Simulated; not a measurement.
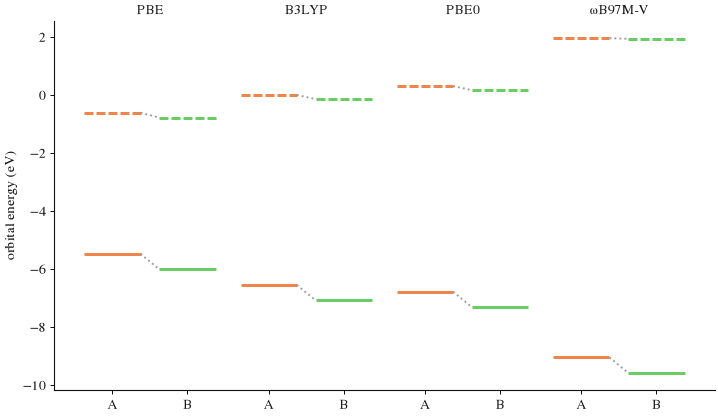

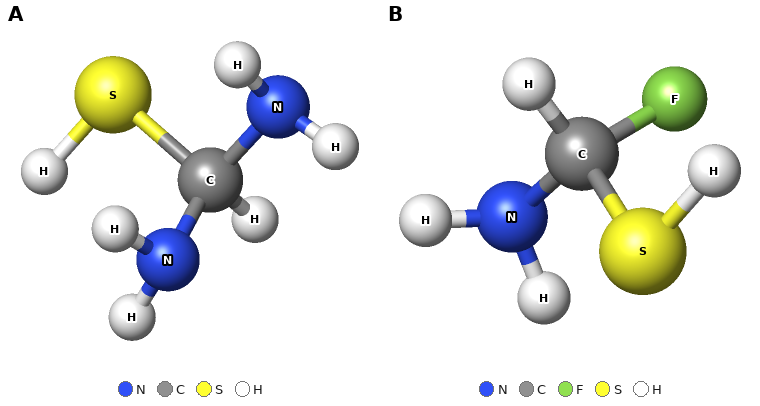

One change: A, CH₆N₂S (SMILES NC(N)S), becomes B, CH₄FNS (SMILES N[C@H](F)S). NH₂ on C is replaced by F. HOMO (solid) and LUMO (dashed) computed in def2-TZVPP at PBE0-D4/def2-TZVP geometries, both minima by their frequencies, gas phase. Empty levels above zero depend strongly on the basis.

Question: What does the change do to HOMO and LUMO?

Answer: PBE: the HOMO falls by 0.53 eV, the LUMO falls by 0.17 eV, and the separation goes from 4.87 to 5.23 eV. B3LYP: the HOMO falls by 0.53 eV, the LUMO falls by 0.14 eV, and the separation goes from 6.55 to 6.93 eV. PBE0: the HOMO falls by 0.54 eV, the LUMO falls by 0.14 eV, and the separation goes from 7.09 to 7.48 eV. ωB97M-V: the HOMO falls by 0.54 eV, the LUMO falls by 0.02 eV, and the separation goes from 11.00 to 11.52 eV.

Question: Do the functionals agree on the effect?

Answer: They agree on the direction for both levels; the HOMO shift lies between −0.54 and −0.53 eV and the LUMO shift between −0.17 and −0.02 eV, while the separations themselves differ by up to 6.3 eV between functionals.
